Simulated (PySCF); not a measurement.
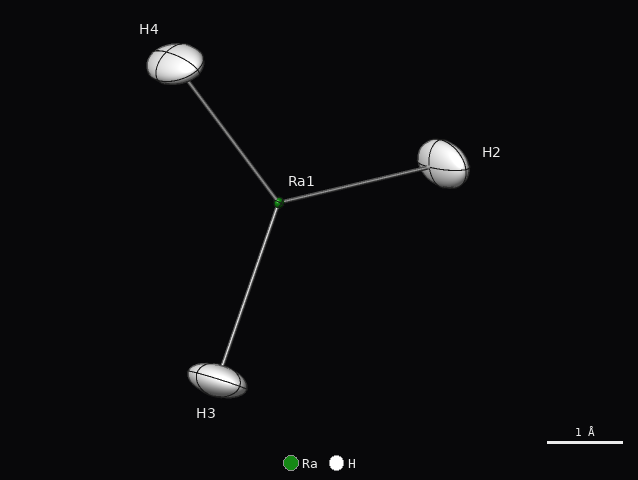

Displacement ellipsoids at the 50 % level, from the internal vibrations of the free molecule (harmonic, no overall translation or rotation; no half-axis is drawn under 0.075 Å). State: charge −1, singlet. Vibrations computed with RKS-based PBE0, Ra cc-pVTZ-X2C, H x2c-TZVPall; spin-free X2C-1e, Gaussian nucleus; density fitting (PySCF 2.14.0). Temperature: 298 K.

**Which atom moves most?**

H2, H3, H4, with U_eq = 0.0794 Å².

**Does H4 move more along its bond or across it?**

Across it: the root-mean-square amplitude is 0.141 Å along the bond and up to 0.415 Å across, since bending and torsion are softer than stretching.

List U_eq and the three principal root-mean-square amplitudes for each kind of atom.

```
      atom  U_eq (Å²)   rms amplitudes (Å)
       Ra1    0.00001  0.002, 0.002, 0.006
H2, H3, H4     0.0794  0.141, 0.215, 0.415
```

The PySCF run behind this (4 atoms in its input) took 33 s on 4 threads (processor not recorded).
